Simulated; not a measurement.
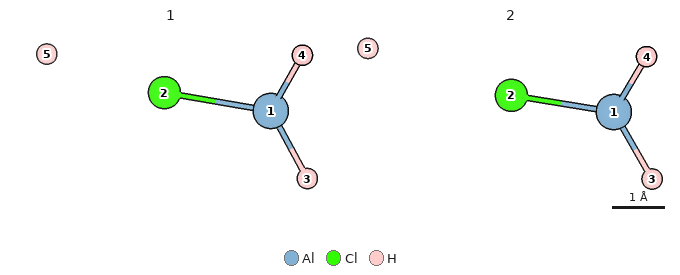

Two geometries of AlH$_{3}$Cl (multiplicity 2), drawn at one scale. One is the start of a relaxation, the other its converged end. A ball-and-stick model, seen at a tilt.

These are results of UKS CAM-B3LYP/def2-SVP, not measurements. Settings: collinear spin; force threshold 0.03 eV/Å; at most 50 steps.

Which one is relaxed?

Answer. Structure 2 is the relaxed one. The run was meant to prepare an end point of a later path (reaction) calculation, from a guessed geometry; whether the relaxed structure still is that end point isn't judged here. The largest move after the best rigid fit is that of H5, 0.41 Å. By element the largest moves are H 0.41 Å, Cl 0.16 Å, Al 0.07 Å. Some distances before and after: Al1–Cl2 2.190 → 2.101 Å. Among the angles between lasting bonds that change: H3–Al1–H4 126.9° → 124.8°. The energy falls by 0.084 eV in 6 geometry steps. Largest force component: 1.3 eV/Å at the start, 0.0034 eV/Å at the end.

Limits of the set-up: the start holds two separate molecules, 2.6 Å apart at their closest, whose relative position is a soft coordinate and is computed without a dispersion correction.

Cost: the CAM-B3LYP/def2-SVP relaxation behind this (5 atoms in its input) took 7.6 s of wall time on one thread of Intel Xeon 6975P-C (Granite Rapids), with a peak memory of 0.15 GiB. The host was shared, so the time is rough. The program was a development build.
